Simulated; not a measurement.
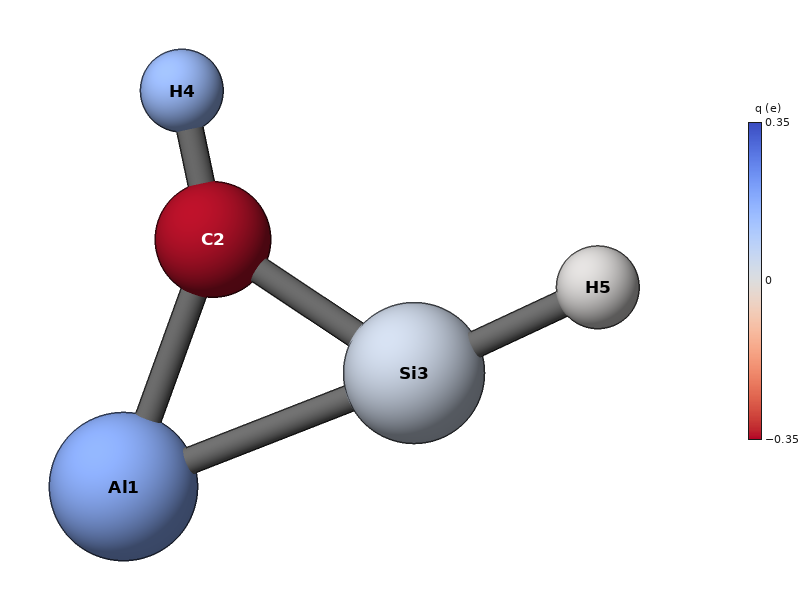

Atoms are coloured by their Mulliken charges. Charge 0, doublet. The geometry was computed by an optimisation with PBE0-D4/def2-TZVP. No frequency run is at hand to confirm it as a minimum. Level of theory: UKS PBE0-D4/def2-TZVP.

> Which atom carries the highest charge (most positive or least negative)?

Al1 (0.17 e).

> And the lowest?

C2 (−0.34 e).

List the Mulliken charges.

| atom | value (e) |
| --- | --- |
| Al1 | 0.17 |
| C2 | −0.34 |
| Si3 | 0.04 |
| H4 | 0.14 |
| H5 | 0.00 |

Mulliken values depend strongly on the basis set and can even reverse the polarity of a bond.

Time and hardware: the PBE0-D4/def2-TZVP run behind this (5 atoms in its input) took 23 s of wall time on 2 threads of Arm Neoverse V1. The host was shared, and the program was a development build.
